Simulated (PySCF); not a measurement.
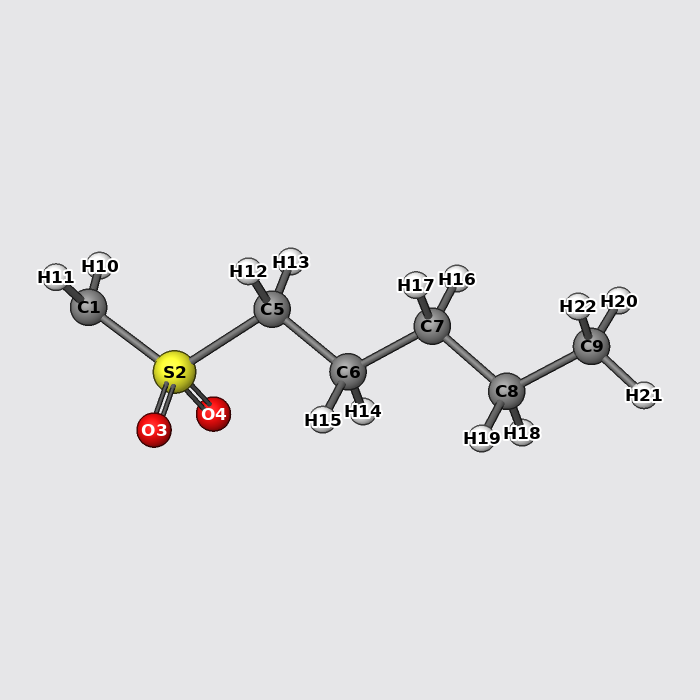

The questions are on isotropic NMR shieldings of the H atoms. State: charge −1, singlet. The computed structure is the end point of a PBE0-D3(BJ)/def2-SVP optimisation. No frequency run is at hand to confirm it as a minimum. Properties computed with GIAO PBE0/pcSseg-1 NMR shielding, non-relativistic, IEF-PCM methanol (PySCF 2.14.0).

List the isotropic NMR shieldings of the H atoms.

```csv
atom,σ (ppm)
H10,30.22
H11,30.24
H12,28.96
H13,28.98
H14,29.70
H15,29.71
H16,30.22
H17,30.22
H18,30.05
H19,30.05
H20,30.34
H21,30.03
H22,30.33
```

Timing: the PBE0/pcSseg-1 NMR shielding run behind this (22 atoms in its input) took 35 s of wall time on one thread of Arm Neoverse V2, with a peak memory of 1.2 GiB. The host was shared with other jobs.
